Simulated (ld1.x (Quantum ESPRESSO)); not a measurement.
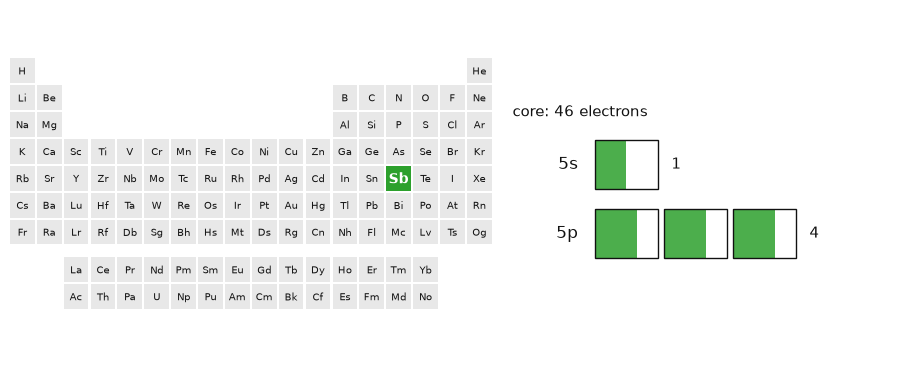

Left, the place of antimony in the periodic table; right, the valence shells of the reference configuration: a box for each of the 2l + 1 orbitals, shaded by the share of the shell that is filled, with the electron count at the right.

# Pseudopotential generation: Sb (part 1 of 2)

System: antimony (Sb, Z = 51), core [Kr] 4d10, reference valence 5s1 5p4, valence charge 5.
Method: TM potential, PBE, scalar-relativistic, made with ld1.x (Quantum ESPRESSO) 7.5.

### The input
```
 &input
   title='Sb', zed=51., rel=1, dft='PBE', iswitch=3,
   config='[Kr] 4d10 5s1 5p4 5d-2',
   nld=3, rlderiv=2.15, eminld=-3.0, emaxld=5.0, deld=0.02
 /
 &inputp
   pseudotype=2, tm=.true., lloc=0,
   nlcc=.true.,
   file_pseudopw='Sb.UPF', file_wfcaegen='ae.wfc', file_wfcncgen='nc.wfc', file_beta='beta', file_chi='chi'
 /
3
5P  2  1   4.00   0.00  1.85  1.85  0.0
5D  3  2  -2.00  -0.10  1.95  1.95  0.0
5S  1  0   1.00   0.00  1.45  1.45  0.0
 &test
   configts(1)='5s1 5p4'
 /
```

### Input of the test run
```
 &input
   title='Sb', zed=51., rel=1, dft='PBE', iswitch=2,
   config='[Kr] 4d10 5s1 5p4 5d-2'
 /
 &test
   file_pseudo='Sb.UPF', nconf=8,
   configts(1)='5s1 5p4',
   configts(2)='5s2 5p3',
   configts(3)='5s2 5p2',
   configts(4)='5s2 5p1',
   configts(5)='5s1 5p3',
   configts(6)='5s2 5p2.5',
   configts(7)='5s0 5p5',
   configts(8)='5s2 5p0'
 /
```

Run as:
```bash
ld1.x < Sb.in > Sb.out
```

### Output
```
     Program LD1 v.7.5
     --------------------------- All-electron run ----------------------------

     Sb
     scalar relativistic calculation

     atomic number is 51.00
     dft =PBE   lsd =0 sic =0 latt =0  beta=0.20 tr2=1.0E-14
     Exchange-correlation= PBE
                           (   1   4   3   4   0   0   0)
     mesh =1243 r(mesh) =  98.80758 a.u. xmin = -7.00 dx = 0.01250
     1 Ry =  13.60569312 eV, c = 137.03599908

     n l     nl                  e(Ry)          e(Ha)          e(eV)
     1 0     1S 1( 2.00)     -2227.5445     -1113.7722    -30307.2866
     2 0     2S 1( 2.00)      -339.0567      -169.5283     -4613.1011
     2 1     2P 1( 6.00)      -304.3907      -152.1954     -4141.4470
     3 0     3S 1( 2.00)       -66.5607       -33.2803      -905.6042
     3 1     3P 1( 6.00)       -55.2616       -27.6308      -751.8717
     4 0     4S 1( 2.00)       -11.0469        -5.5235      -150.3014
     4 1     4P 1( 6.00)        -7.5884        -3.7942      -103.2458
     3 2     3D 1(10.00)       -38.0238       -19.0119      -517.3408
     4 2     4D 1(10.00)        -2.5655        -1.2827       -34.9053
     5 0     5S 1( 1.00)        -1.0014        -0.5007       -13.6253
     5 1     5P 1( 4.00)        -0.3973        -0.1987        -5.4061

     final scf error:  1.7E-15 reached in  26 iterations

     Etot =  -12962.311861 Ry,   -6481.155930 Ha, -176361.237342 eV

     Ekin =   13557.349336 Ry,    6778.674668 Ha,  184457.134621 eV
     Encl =  -31345.289145 Ry,  -15672.644573 Ha, -426474.384960 eV
     Eh   =    5165.725209 Ry,    2582.862605 Ha,   70283.271952 eV
     Exc  =    -340.097260 Ry,    -170.048630 Ha,   -4627.258954 eV

     normalization and overlap integrals

     s(1S/1S) =  1.000000  <r> =   0.0284  <r2> =    0.0011  r(max) =   0.0184
     s(2S/2S) =  1.000000  <r> =   0.1226  <r2> =    0.0177  r(max) =   0.1034
     s(2P/2P) =  1.000000  <r> =   0.1071  <r2> =    0.0140  r(max) =   0.0826
     s(3S/3S) =  1.000000  <r> =   0.3305  <r2> =    0.1249  r(max) =   0.2991
     s(3P/3P) =  1.000000  <r> =   0.3288  <r2> =    0.1254  r(max) =   0.2918
     s(4S/4S) =  1.000000  <r> =   0.7907  <r2> =    0.7070  r(max) =   0.7266
     s(4P/4P) =  1.000000  <r> =   0.8520  <r2> =    0.8285  r(max) =   0.7639
     s(3D/3D) =  1.000000  <r> =   0.3054  <r2> =    0.1106  r(max) =   0.2449
     s(4D/4D) =  1.000000  <r> =   1.0274  <r2> =    1.2466  r(max) =   0.8442
     s(5S/5S) =  1.000000  <r> =   2.2020  <r2> =    5.5153  r(max) =   1.8789
     s(5P/5P) =  1.000000  <r> =   2.8455  <r2> =    9.3985  r(max) =   2.3237

     ------------------------ End of All-electron run ------------------------

     --------------------- Generating NC pseudopotential ---------------------

      Generating local pot.: lloc=0, matching radius rcloc =   1.4500

      Computing core charge for nlcc:

       r > 1.64 : true rho core
       r < 1.64 : rho core = a sin(br)/r    a=   4.46  b=   1.65

      Integrated core pseudo-charge :   5.65

      Wfc   5P  rcut= 1.856  Using Troullier-Martins method

      Wfc   5D  rcut= 1.951  Using Troullier-Martins method

     ------------------- End of pseudopotential generation -------------------

     --------------------------- All-electron run ----------------------------

     Sb
     scalar relativistic calculation

     atomic number is 51.00
     dft =PBE   lsd =0 sic =0 latt =0  beta=0.20 tr2=1.0E-14
     Exchange-correlation= PBE
                           (   1   4   3   4   0   0   0)
     mesh =1243 r(mesh) =  98.80758 a.u. xmin = -7.00 dx = 0.01250
     1 Ry =  13.60569312 eV, c = 137.03599908

     n l     nl                  e(Ry)          e(Ha)          e(eV)
     1 0     1S 1( 2.00)     -2227.5445     -1113.7722    -30307.2866
     2 0     2S 1( 2.00)      -339.0567      -169.5283     -4613.1011
     2 1     2P 1( 6.00)      -304.3907      -152.1954     -4141.4470
     3 0     3S 1( 2.00)       -66.5607       -33.2803      -905.6042
     3 1     3P 1( 6.00)       -55.2616       -27.6308      -751.8717
     4 0     4S 1( 2.00)       -11.0469        -5.5235      -150.3014
     4 1     4P 1( 6.00)        -7.5884        -3.7942      -103.2458
     3 2     3D 1(10.00)       -38.0238       -19.0119      -517.3408
     4 2     4D 1(10.00)        -2.5655        -1.2827       -34.9053
     5 0     5S 1( 1.00)        -1.0014        -0.5007       -13.6253
     5 1     5P 1( 4.00)        -0.3973        -0.1987        -5.4061

     final scf error:  1.7E-15 reached in  26 iterations

     Etot =  -12962.311861 Ry,   -6481.155930 Ha, -176361.237342 eV

     Ekin =   13557.349336 Ry,    6778.674668 Ha,  184457.134621 eV
     Encl =  -31345.289145 Ry,  -15672.644573 Ha, -426474.384960 eV
     Eh   =    5165.725209 Ry,    2582.862605 Ha,   70283.271952 eV
     Exc  =    -340.097260 Ry,    -170.048630 Ha,   -4627.258954 eV

     normalization and overlap integrals

     s(1S/1S) =  1.000000  <r> =   0.0284  <r2> =    0.0011  r(max) =   0.0184
     s(2S/2S) =  1.000000  <r> =   0.1226  <r2> =    0.0177  r(max) =   0.1034
     s(2P/2P) =  1.000000  <r> =   0.1071  <r2> =    0.0140  r(max) =   0.0826
     s(3S/3S) =  1.000000  <r> =   0.3305  <r2> =    0.1249  r(max) =   0.2991
     s(3P/3P) =  1.000000  <r> =   0.3288  <r2> =    0.1254  r(max) =   0.2918
     s(4S/4S) =  1.000000  <r> =   0.7907  <r2> =    0.7070  r(max) =   0.7266
     s(4P/4P) =  1.000000  <r> =   0.8520  <r2> =    0.8285  r(max) =   0.7639
     s(3D/3D) =  1.000000  <r> =   0.3054  <r2> =    0.1106  r(max) =   0.2449
     s(4D/4D) =  1.000000  <r> =   1.0274  <r2> =    1.2466  r(max) =   0.8442
     s(5S/5S) =  1.000000  <r> =   2.2020  <r2> =    5.5153  r(max) =   1.8789
     s(5P/5P) =  1.000000  <r> =   2.8455  <r2> =    9.3985  r(max) =   2.3237

     ------------------------ End of All-electron run ------------------------

     Computing logarithmic derivative in   2.14244
     Computing logarithmic derivative in   2.14244
     Computing the partial wave expansion
       no projector for channel:   0
     R is outside the sphere for l=    1 j= 0.00
     R is outside the sphere for l=    2 j= 0.00

     ---------------------- Testing the pseudopotential ----------------------

     Sb
     scalar relativistic calculation

     atomic number is 51.00   valence charge is  5.00
     dft =PBE   lsd =0 sic =0 latt =0  beta=0.20 tr2=1.0E-14
     mesh =1243 r(mesh) =  98.80758 xmin = -7.00 dx = 0.01250

     n l     nl             e AE (Ry)        e PS (Ry)    De AE-PS (Ry)
     1 0     5S   1( 1.00)       -1.00144       -1.00143       -0.00001
     2 1     5P   1( 4.00)       -0.39734       -0.39734       -0.00000

     eps = 4.6E-15  iter = 16

     Etot =  -12962.311861 Ry,   -6481.155930 Ha, -176361.237342 eV
     Etotps =   -16.266807 Ry,      -8.133404 Ha,    -221.321187 eV

     Ekin =       3.592339 Ry,       1.796170 Ha,      48.876266 eV
     Encl =     -19.233449 Ry,      -9.616724 Ha,    -261.684403 eV
     Ehrt =       8.318582 Ry,       4.159291 Ha,     113.180078 eV
     Ecxc =      -8.991864 Ry,      -4.495932 Ha,    -122.340541 eV
     (Ecc =      -5.885533 Ry,      -2.942766 Ha,     -80.076753 eV)
     Epseu=       0.047584 Ry,       0.023792 Ha,       0.647414 eV

     ---------------------- End of pseudopotential test ----------------------
```

### Output of the test run (extracts)
```
     ---------------------- Testing the pseudopotential ----------------------

     Sb
     scalar relativistic calculation

     atomic number is 51.00   valence charge is  5.00
     dft =PBE   lsd =0 sic =0 latt =0  beta=0.20 tr2=1.0E-14
     mesh =1243 r(mesh) =  98.80758 xmin = -7.00 dx = 0.01250

     n l     nl             e AE (Ry)        e PS (Ry)    De AE-PS (Ry)
     1 0     5S   1( 1.00)       -1.00144       -1.00143       -0.00001
     2 1     5P   1( 4.00)       -0.39734       -0.39734       -0.00000

     eps = 4.6E-15  iter = 16

     Etot =  -12962.311861 Ry,   -6481.155930 Ha, -176361.237344 eV
     Etotps =   -16.266807 Ry,      -8.133404 Ha,    -221.321187 eV

     Ekin =       3.592339 Ry,       1.796170 Ha,      48.876266 eV
     Encl =     -19.233449 Ry,      -9.616724 Ha,    -261.684403 eV
     Ehrt =       8.318582 Ry,       4.159291 Ha,     113.180078 eV
     Ecxc =      -8.991864 Ry,      -4.495932 Ha,    -122.340541 eV
     (Ecc =      -5.885533 Ry,      -2.942766 Ha,     -80.076753 eV)
     Epseu=       0.047584 Ry,       0.023792 Ha,       0.647414 eV

     ---------------------- End of pseudopotential test ----------------------

     ---------------------- Testing the pseudopotential ----------------------

     Sb
     scalar relativistic calculation

     atomic number is 51.00   valence charge is  5.00
     dft =PBE   lsd =0 sic =0 latt =0  beta=0.20 tr2=1.0E-14
     mesh =1243 r(mesh) =  98.80758 xmin = -7.00 dx = 0.01250

     n l     nl             e AE (Ry)        e PS (Ry)    De AE-PS (Ry)
     1 0     5S   1( 2.00)       -0.94302       -0.94091       -0.00212
     2 1     5P   1( 3.00)       -0.35484       -0.35467       -0.00016

     eps = 5.0E-15  iter = 17

     Etot =  -12962.908074 Ry,   -6481.454037 Ha, -176369.349231 eV
     Etotps =   -16.862042 Ry,      -8.431021 Ha,    -229.419773 eV
     dEtot_ae =      -0.596213 Ry
     dEtot_ps =      -0.595235 Ry,   Delta E=      -0.000978 Ry

     Ekin =       3.434341 Ry,       1.717171 Ha,      46.726593 eV
     Encl =     -19.760541 Ry,      -9.880271 Ha,    -268.855859 eV
     Ehrt =       8.555995 Ry,       4.277997 Ha,     116.410239 eV
     Ecxc =      -9.125996 Ry,      -4.562998 Ha,    -124.165506 eV
     (Ecc =      -5.885533 Ry,      -2.942766 Ha,     -80.076753 eV)
     Epseu=       0.034159 Ry,       0.017080 Ha,       0.464760 eV

     ---------------------- End of pseudopotential test ----------------------

     ---------------------- Testing the pseudopotential ----------------------

     Sb
     scalar relativistic calculation

     atomic number is 51.00   valence charge is  5.00
     dft =PBE   lsd =0 sic =0 latt =0  beta=0.20 tr2=1.0E-14
     mesh =1243 r(mesh) =  98.80758 xmin = -7.00 dx = 0.01250

     n l     nl             e AE (Ry)        e PS (Ry)    De AE-PS (Ry)
     1 0     5S   1( 2.00)       -1.51689       -1.51514       -0.00176
     2 1     5P   1( 2.00)       -0.88146       -0.88139       -0.00007

     eps = 9.8E-15  iter = 14

     Etot =  -12962.296789 Ry,   -6481.148394 Ha, -176361.032276 eV
     Etotps =   -16.250806 Ry,      -8.125403 Ha,    -221.103474 eV
     dEtot_ae =       0.015072 Ry
     dEtot_ps =       0.016002 Ry,   Delta E=      -0.000929 Ry

     Ekin =       3.097795 Ry,       1.548897 Ha,      42.147641 eV
     Encl =     -16.681013 Ry,      -8.340507 Ha,    -226.956750 eV
     Ehrt =       5.962599 Ry,       2.981300 Ha,      81.125298 eV
     Ecxc =      -8.657215 Ry,      -4.328607 Ha,    -117.787407 eV
     (Ecc =      -5.885533 Ry,      -2.942766 Ha,     -80.076753 eV)
     Epseu=       0.027029 Ry,       0.013514 Ha,       0.367744 eV

     ---------------------- End of pseudopotential test ----------------------

     ---------------------- Testing the pseudopotential ----------------------

     Sb
     scalar relativistic calculation

     atomic number is 51.00   valence charge is  5.00
     dft =PBE   lsd =0 sic =0 latt =0  beta=0.20 tr2=1.0E-14
     mesh =1243 r(mesh) =  98.80758 xmin = -7.00 dx = 0.01250

     n l     nl             e AE (Ry)        e PS (Ry)    De AE-PS (Ry)
     1 0     5S   1( 2.00)       -2.16204       -2.16286        0.00082
     2 1     5P   1( 1.00)       -1.47592       -1.47756        0.00164

     eps = 3.0E-15  iter =  9

     Etot =  -12961.123165 Ry,   -6480.561582 Ha, -176345.064311 eV
     Etotps =   -15.076291 Ry,      -7.538145 Ha,    -205.123384 eV
     dEtot_ae =       1.188696 Ry
     dEtot_ps =       1.190517 Ry,   Delta E=      -0.001821 Ry

     Ekin =       2.544283 Ry,       1.272141 Ha,      34.616727 eV
     Encl =     -13.161899 Ry,      -6.580949 Ha,    -179.076753 eV
     Ehrt =       3.637154 Ry,       1.818577 Ha,      49.486003 eV
     Ecxc =      -8.111321 Ry,      -4.055661 Ha,    -110.360146 eV
     (Ecc =      -5.885533 Ry,      -2.942766 Ha,     -80.076753 eV)
     Epseu=       0.015492 Ry,       0.007746 Ha,       0.210786 eV

     ---------------------- End of pseudopotential test ----------------------

     ---------------------- Testing the pseudopotential ----------------------

     Sb
     scalar relativistic calculation

     atomic number is 51.00   valence charge is  5.00
     dft =PBE   lsd =0 sic =0 latt =0  beta=0.20 tr2=1.0E-14
     mesh =1243 r(mesh) =  98.80758 xmin = -7.00 dx = 0.01250

     n l     nl             e AE (Ry)        e PS (Ry)    De AE-PS (Ry)
     1 0     5S   1( 1.00)       -1.57755       -1.57891        0.00135
     2 1     5P   1( 3.00)       -0.92940       -0.93011        0.00070

     eps = 3.6E-15  iter = 10

     Etot =  -12961.654969 Ry,   -6480.827485 Ha, -176352.299875 eV
     Etotps =   -15.609522 Ry,      -7.804761 Ha,    -212.378372 eV
     dEtot_ae =       0.656892 Ry
     dEtot_ps =       0.657285 Ry,   Delta E=      -0.000393 Ry

     Ekin =       3.259884 Ry,       1.629942 Ha,      44.352976 eV
     Encl =     -16.146126 Ry,      -8.073063 Ha,    -219.679240 eV
     Ehrt =       5.747138 Ry,       2.873569 Ha,      78.193791 eV
     Ecxc =      -8.511904 Ry,      -4.255952 Ha,    -115.810353 eV
     (Ecc =      -5.885533 Ry,      -2.942766 Ha,     -80.076753 eV)
     Epseu=       0.041487 Ry,       0.020743 Ha,       0.564455 eV

     ---------------------- End of pseudopotential test ----------------------
```

(Continued in part 2.) Outcome of the run: generated, with a ghost state.

Timing: the run behind this took 1.1 s on one thread (processor not recorded).
